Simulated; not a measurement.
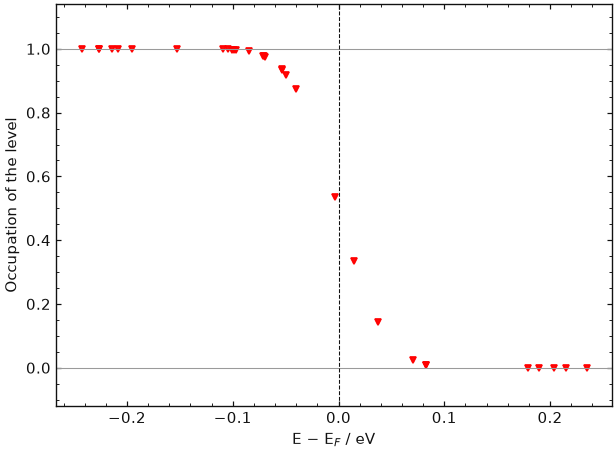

Occupations of the one-electron levels of the k mesh against their energy, from a run on AcC, space group F-43m (No. 216), 2 atoms in the cell, with the program.

**Which smearing scheme was used (Fermi-Dirac, Gaussian, Methfessel-Paxton or cold), and about what width?**

Gaussian smearing with a width of 0.05 eV. The occupations stay between 0 and 1 and die off fast, as an error function; the slope at the Fermi level is 1/(√π × width).

The run behind this (2 atoms in its input) took 55 s (wall time) on 2 threads of Intel Xeon Platinum 8375C (Ice Lake), with a peak memory of 0.91 GiB. The host was shared, and the program was a development build.
